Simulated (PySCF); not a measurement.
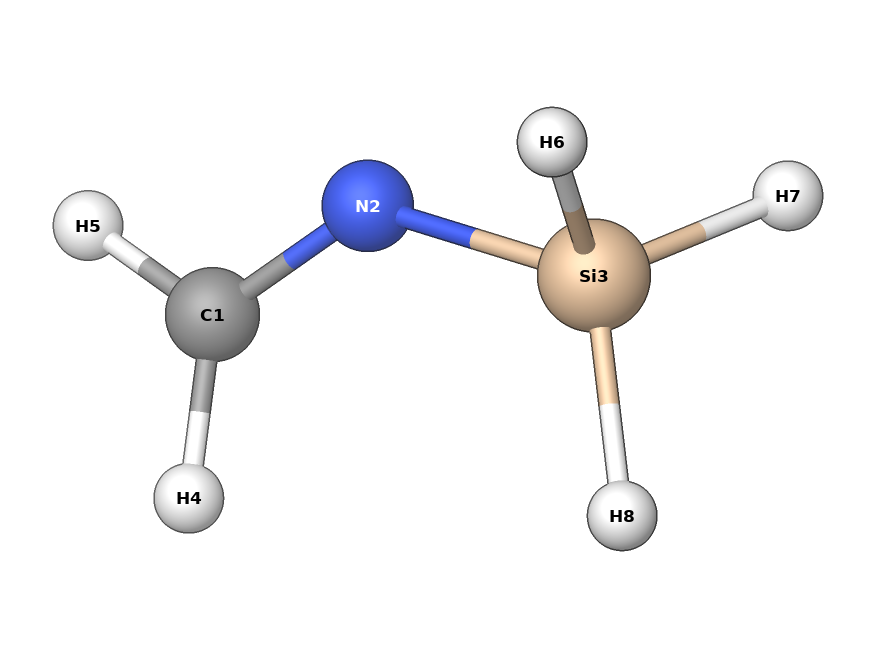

The geometry was computed by an optimisation with GFN2-xTB. No frequency run is at hand to confirm it as a minimum. Method: B3LYP/pcJ-1 indirect spin-spin coupling, non-relativistic, gas phase (PySCF 2.14.0). Isotopes: 13C, 1H, 15N, 29Si.

Give the spin–spin coupling constants of these pairs, with the number of bonds between them: Si3/H8, Si3/H6, Si3/H7, C1/Si3, N2/H4, N2/H7, H4/H5, H6/H8.

```tsv
pair	bonds apart	J (Hz)
Si3, H8	1	−198.7
Si3, H6	1	−233.6
Si3, H7	1	−233.6
C1, Si3	2	3.2
N2, H4	2	3.4
N2, H7	2	−5.5
H4, H5	2	23.4
H6, H8	2	14.4
```

The geometry is semi-empirical. Around Si such bond lengths and angles can be off by a tenth of an ångström or more and by several degrees, and values that hang on the shape move with them.

Timing: the B3LYP/pcJ-1 indirect spin-spin coupling run behind this (8 atoms in its input) took 10 s of wall time on one thread (processor not recorded).
